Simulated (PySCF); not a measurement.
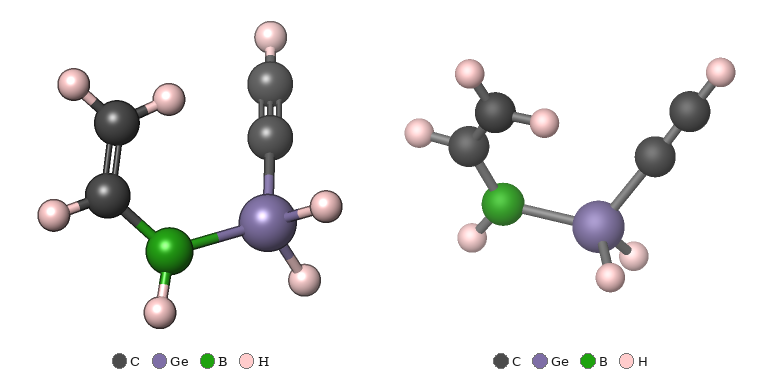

Two views of one molecule.

The geometry was computed by an optimisation with GFN2-xTB. No frequency run is at hand to confirm it as a minimum.

What does the picture show?

The molecule is C₄H₇BGe. SMILES: `C#[C][GeH2][BH]C=C`. Among its groups: alkene, alkyne, B–H bond. This geometry has C1 symmetry. Coordination: 2 C linear; 1 Ge tetrahedral; 1 B trigonal planar; 2 C trigonal planar.

More results for the same structure follow; atom numbers are the same in all pictures, views and colours differ.

## Dipole moment

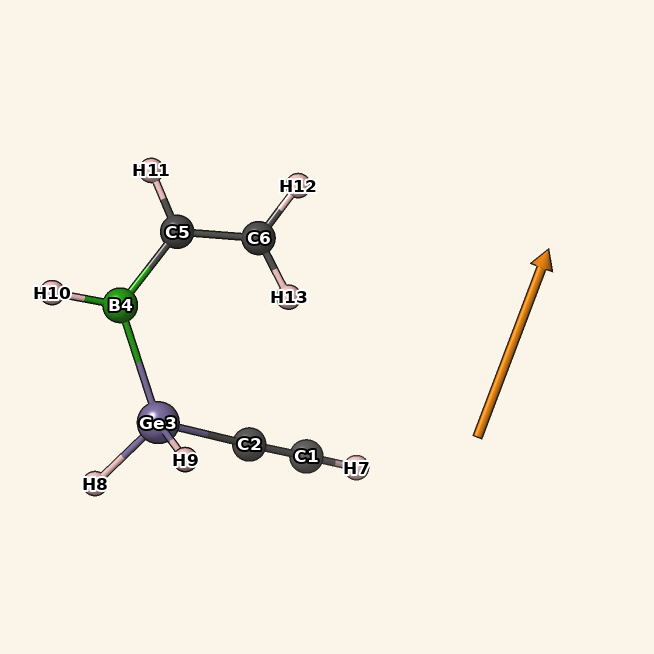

The arrow beside the molecule shows the direction of the dipole moment, from the negative to the positive end (its length means nothing). No frequency run is at hand to confirm it as a minimum. Method: PBE0/def2-SVPD, gas phase (PySCF 2.14.0).

**How large is the dipole moment?**

1.95 D; it points from the side of H8 to the side of H12 (the outermost atoms at the two ends).

## Polarisability

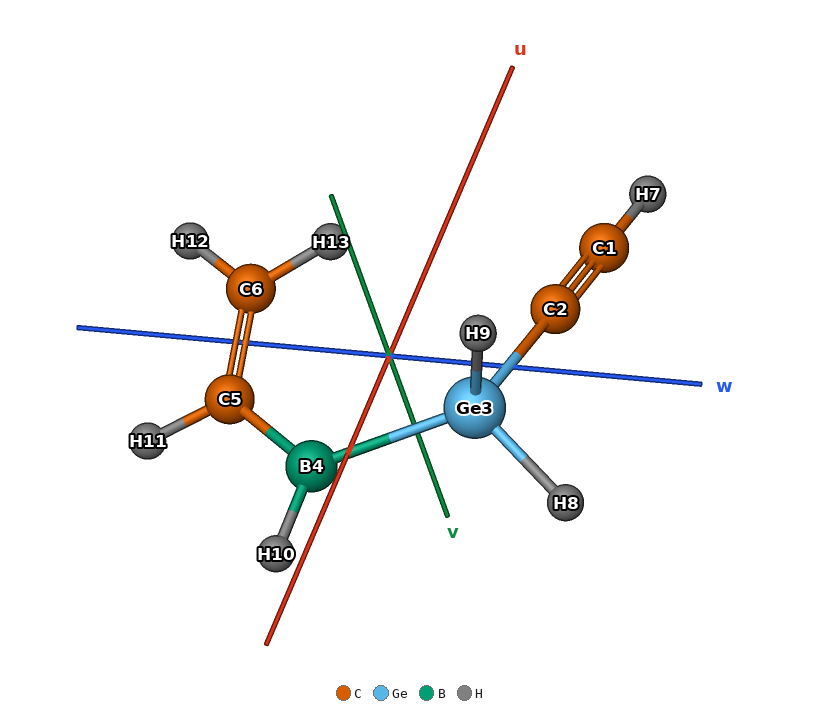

The lines u, v and w are the principal axes of the static dipole polarisability. No frequency run is at hand to confirm it as a minimum. Level of theory: PBE0/def2-SVPD (PySCF 2.14.0).

**Along which axis is the molecule most polarisable, and along which least?**

Most along u, least along v.

**Give the three principal values.**

u 107.5, v 66.9, w 95.1 bohr³; mean 89.8, anisotropy 36.1 bohr³.

## Excitation

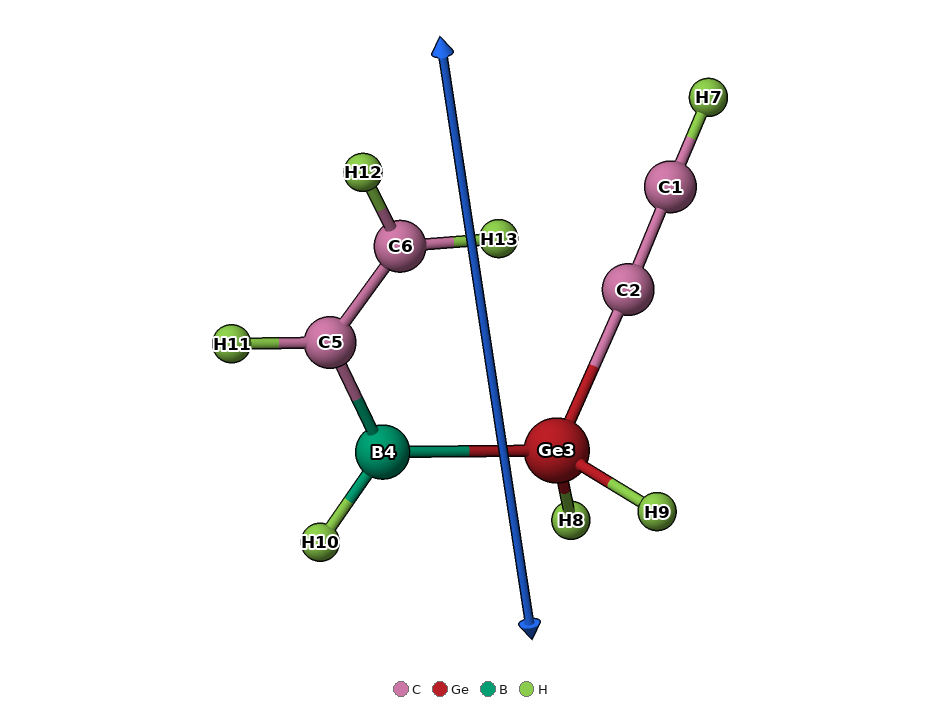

The double arrow shows the direction of the transition dipole to excited singlet state 3 (its length means nothing). No frequency run is at hand to confirm it as a minimum. Method: TDDFT PBE0/def2-SVPD, vertical, gas phase, core orbitals frozen in the response (PySCF 2.14.0).

**Where does the transition lie, and how strong is it?**

4.92 eV (252 nm), oscillator strength 0.020, mainly HOMO−2 → LUMO (weight 0.59); transition dipole 1.03 D.

The geometry is semi-empirical. Around B, Ge such bond lengths and angles can be off by a tenth of an ångström or more and by several degrees, and values that hang on the shape move with them.

The TDDFT PBE0/def2-SVPD run behind this (13 atoms in its input) took 51 s on one thread of Arm Neoverse N1, with a peak memory of 0.74 GiB. The host was shared with other jobs, which can slow a run.
